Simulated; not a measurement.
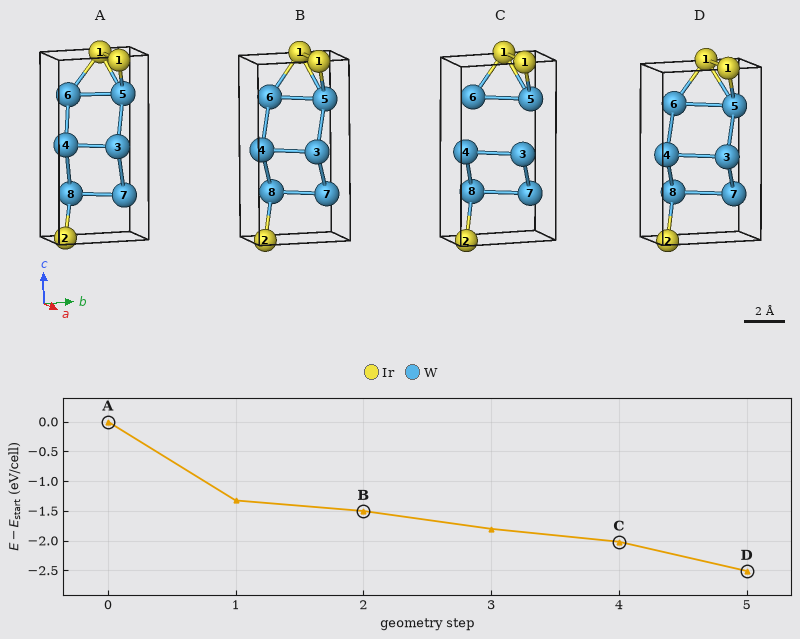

Frames of a relaxation of a crystal of IrW3 (a generated structure, set up in P1) (coarse preliminary run), marked on the history of the run. A ball-and-stick model of the cell of the calculation, seen slightly off an axis.

Method: DFT PBE, scalar-relativistic, plane waves, PAW. Set-up: plane-wave cutoff 420 eV; k-point mesh 8 × 4 × 4; occupations gaussian; smearing width 0.2 eV; no spin polarisation; cell and atoms relaxed; force threshold 0.025 eV/Å; at most 60 steps.

Q: What happens along the run?

A: The run was cut off at its time limit before the relaxation converged, so the last structure is only a point on the way. W4 moves most relative to the cell: 0.59 Å roughly along [3 −1 0]. Largest moves by element: W 0.59 Å, Ir 0.21 Å. The drawn cell changes as follows: a 2.702 → 2.745 Å (+1.6 %), b 4.836 → 5.211 Å (+7.8 %), c 9.533 → 8.904 Å (−6.6 %), α 90.1° → 89.3°, β 90.2° → 91.5°, γ 88.7° → 81.5°; the volume changes by +1.1 %. Near-neighbour distances that change, for instance: W4–W5 4.038 → 3.084 Å, W3–W6 4.001 → 3.083 Å, W4–W6 2.749 → 3.266 Å, W3–W7 3.218 → 2.761 Å. New near contacts form: W3–W6 (4.00 → 3.08 Å), W4–W5 (4.04 → 3.08 Å). The space group stays P1 (No. 1). Over 5 geometry steps the energy falls by 2.509 eV per cell of the calculation. Largest force component: 3 eV/Å at the start, 0.84 eV/Å at the end. The pressure goes from 14.46 to 1.24 GPa. Cost: 9.4 min on 1 thread of Intel(R) Xeon(R) Processor @ 2.50GHz (Skylake/Cascade Lake), on a shared host, peak memory 0.7 GiB. From step 0 to 2: W4 moves most (0.26 Å), volume +0.5 %, energy −1.502 eV per cell of the calculation. From step 2 to 4: W atoms move most (0.39 Å), volume +1.2 %, energy −0.517 eV per cell of the calculation. From step 4 to 5: W8 moves most (0.16 Å), volume −0.7 %, energy −0.491 eV per cell of the calculation.
